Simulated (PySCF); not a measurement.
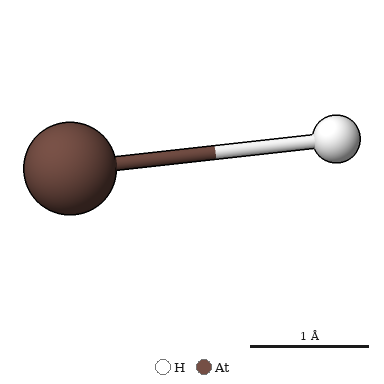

A diatomic species, drawn at its LDA/def2-SVPD (UKS) bond length. State: charge −1, doublet. Singly occupied orbitals: σ↑. Program: PySCF 2.14.0; H def2-SVPD, At def2-SVPD with ECP60; scalar-relativistic core potentials.

Give the equilibrium distance, the harmonic wavenumber and the dissociation energy to ground-configuration atoms with CAM-B3LYP/def2-SVPD (UKS); CCSD(T)/def2-SVPD (UHF); CCSD/def2-SVPD (UHF); LDA/def2-SVPD (UKS); MN15/def2-SVPD (UKS); PBE/def2-SVPD (UKS); PBE0/def2-SVPD (UKS); SCS-MP2/def2-SVPD (UHF); r2SCAN/def2-SVPD (UKS).

The species is HAt(-).

| level | r_e (Å) | ω_e (cm⁻¹) | D_e (eV) |
| --- | --- | --- | --- |
| CAM-B3LYP/def2-SVPD (UKS) | 2.469 | 569 | 0.30 |
| CCSD(T)/def2-SVPD (UHF) | 2.536 | 459 | 0.16 |
| CCSD/def2-SVPD (UHF) | 2.551 | 442 | 0.14 |
| LDA/def2-SVPD (UKS) | 2.323 | 666 | 0.61 |
| MN15/def2-SVPD (UKS) | 2.452 | 543 | 0.24 |
| PBE/def2-SVPD (UKS) | 2.400 | 586 | 0.35 |
| PBE0/def2-SVPD (UKS) | 2.426 | 572 | 0.25 |
| SCS-MP2/def2-SVPD (UHF) | 2.822 | 208 | 0.05 |
| r2SCAN/def2-SVPD (UKS) | 2.456 | 567 | 0.41 |
